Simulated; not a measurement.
H2S···CH2O (SMILES S.C=O)

Input file:

```
crystal:
  periodic: [false, false, false]
  atoms:
    - {symbol: S, position_ang: [-0.501569, 0.802310, -2.038630]}
    - {symbol: H, position_ang: [-0.222561, -0.379168, -2.608859]}
    - {symbol: H, position_ang: [0.459089, 0.646419, -1.106079]}
    - {symbol: C, position_ang: [0.057639, -0.270105, 1.442283]}
    - {symbol: O, position_ang: [1.092541, 0.052807, 0.930957]}
    - {symbol: H, position_ang: [0.014545, -0.615198, 2.493014]}
    - {symbol: H, position_ang: [-0.899585, -0.236964, 0.887415]}
basis:
  gaussian: {orbitals: "def2-TZVPPD.json"}
hamiltonian: {xc: pbe0, dispersion: d4}
output: {orbitals: {seedname: orbitals}}
```

Command:

```sh
dft run in.yaml --threads 2 --pin off --events-out ev --progress --plain --max-ram 5222MiB
```

Geometry: PBE0-D4/def2-TZVP.

Theory: RKS PBE0-D4/def2-TZVPPD.

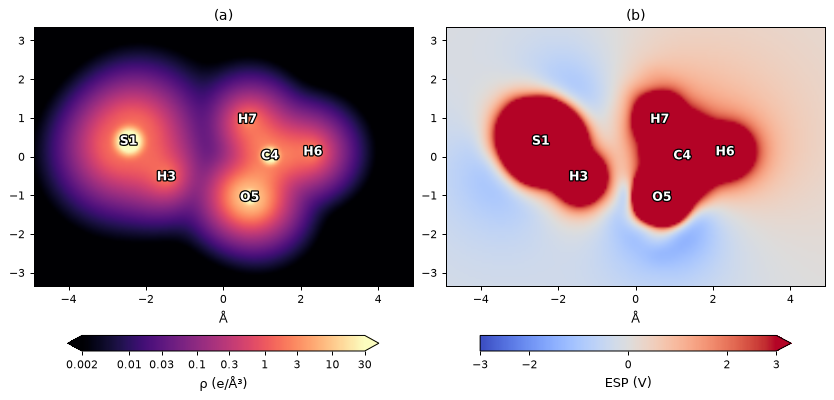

Figure 1. (a) electron density; (b) molecular electrostatic potential on the plane of atoms H6, C4 and H7.

**What do the fields say about this system?**

The section cuts through S, H, C and O sites. O5···H3 (2.21 Å): the density falls to about 0.11 e/Å³ on the way. C–O (1.20 Å): ρ at the midpoint is about 3.5 e/Å³. C–H (1.11 Å): ρ at the midpoint is about 2.1 e/Å³. S–H (1.35 Å): ρ is about 1.5 e/Å³ halfway. Outside the dense part of the complex the potential is most negative (−1.4 V) near O5.

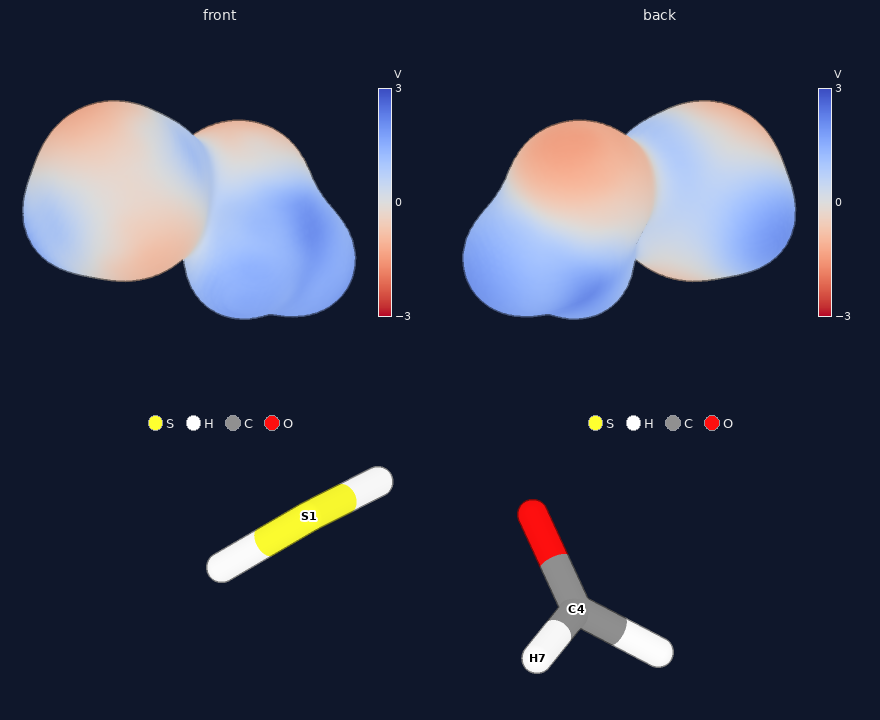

Figure 2. The molecular electrostatic potential painted on the density surface at 0.004 e/bohr³, seen from the front and from behind; the colour scale runs from red (negative) to blue (positive). The bare structure is drawn below in the same view.

**Which sites attract a positive test charge, and which a negative one?**

A positive charge is drawn to the negative regions and a negative charge to the positive ones. The most negative region (about −1.3 V, or −30 kcal/mol for a unit charge) lies over O5, the most positive (about +2.0 V, or +46 kcal/mol for a unit charge) over the π face of C4. O5 is a likely acceptor of a hydrogen bond.

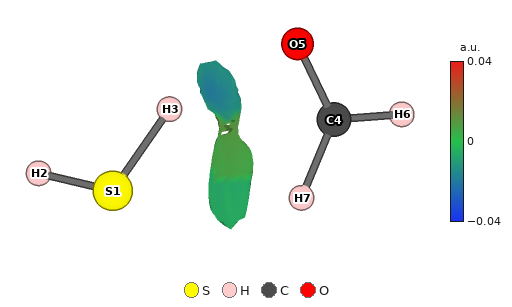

Figure 3. Non-covalent interaction (NCI) plot: the surface where the reduced density gradient is 0.6, for densities under 0.05 a.u., coloured by sign(λ₂)ρ; seen at a tilt.

**What holds or crowds the atoms apart from the covalent bonds?**

Between H3 on one side and O5 on the other: a weak contact, attractive (blue-green) on one side and crowded (olive to red) on the other.

Time and hardware: the PBE0-D4/def2-TZVPPD run behind this (7 atoms in its input) needed 1.6 s on 2 threads (processor not recorded). The program was a development build.
